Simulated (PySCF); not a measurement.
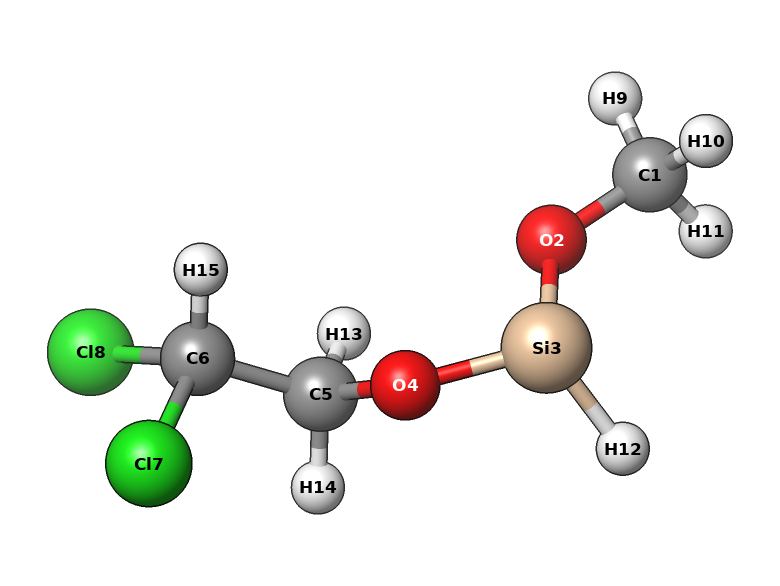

The species is neutral and a spin doublet. Computed geometry: GFN2-xTB optimisation. No frequency run is at hand to confirm it as a minimum. Method: UKS B3LYP, pcH-1 on C Cl H O Si, non-relativistic (PySCF 2.14.0).

Give the isotropic hyperfine couplings (Fermi-contact term alone) of C1, O2, Si3, O4, C5, C6, Cl7, Cl8, H9, H10, H11, H12, H13, H14, H15.

| atom | isotope | a_iso (MHz) |
| --- | --- | --- |
| C1 | 13C | −2.1 |
| O2 | 17O | −25.4 |
| Si3 | 29Si | −752.1 |
| O4 | 17O | −83.6 |
| C5 | 13C | 16.8 |
| C6 | 13C | −1.9 |
| Cl7 | 35Cl | 0.0 |
| Cl8 | 35Cl | 0.3 |
| H9 | 1H | 0.2 |
| H10 | 1H | 5.2 |
| H11 | 1H | 4.1 |
| H12 | 1H | 223.0 |
| H13 | 1H | −1.7 |
| H14 | 1H | 1.5 |
| H15 | 1H | 0.1 |

The geometry is semi-empirical. Around Si such bond lengths and angles can be off by a tenth of an ångström or more and by several degrees, and values that hang on the shape move with them.

The PySCF run behind this (15 atoms in its input) took 3.1 min on one thread of Arm Neoverse V1, with a peak memory of 1 GiB. The host was shared with other jobs, which can slow a run.
